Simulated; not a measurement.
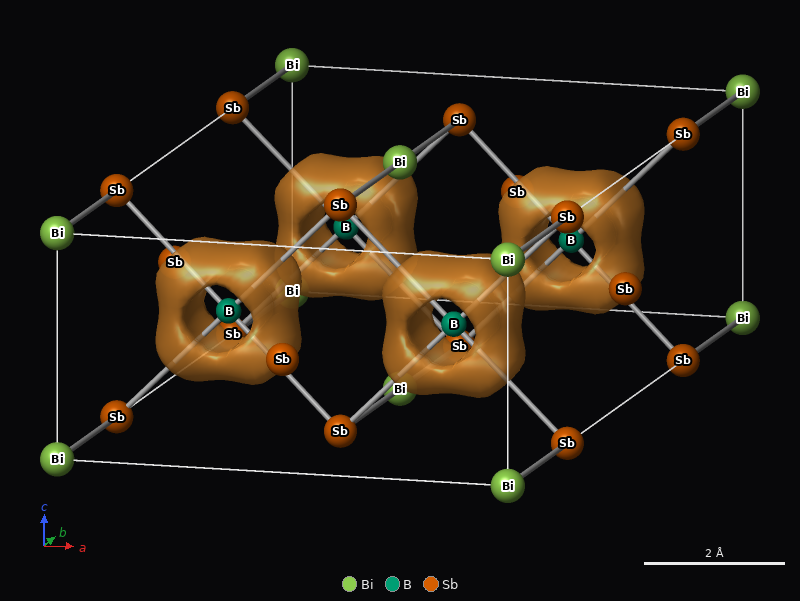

Figure. BiB2Sb3. Isosurface of the electron localisation function at 0.65 (orange), seen slightly off an axis. Core shells and regions of very low density are left out. Sticks mark near contacts.

Space group Cmmm; a cell that goes back to a database of computed crystals (as listed there, or changed since), not necessarily the ambient phase; started from the LaAl2Cu3-65 prototype, which need not be the ambient phase.

Computed with DFT, r2SCAN+rVV10, plane waves, PAW.

In a PAW calculation such maps are meaningful between the atoms, not at the nuclei.

> Describe the localisation domains.

At this value the surface marks out four regions wrapped around B (the valence shell of each), counted in one cell of 12 atoms. Regions shared between cells count once. Along the contacts the grid gives the following. B–Sb (2.35 Å): the ELF peaks at about 0.85 in the valence shell of B, 0.8 Å from its nucleus, and is about 0.60 at the midpoint. Bi–Sb (3.09 Å): the ELF is about 0.50 at the midpoint.

Run time: the r2SCAN+rVV10 single point behind this (6 atoms in its input) took 32 s of wall time on 2 threads of Arm Neoverse V2, with a peak memory of 1 GiB. The command was `dft run input.yaml --threads 2 --pin off --max-ram 2211MiB --backend cpu --events-out ev --progress --plain --runs-dir out`. The host was shared, and the program was a development build.
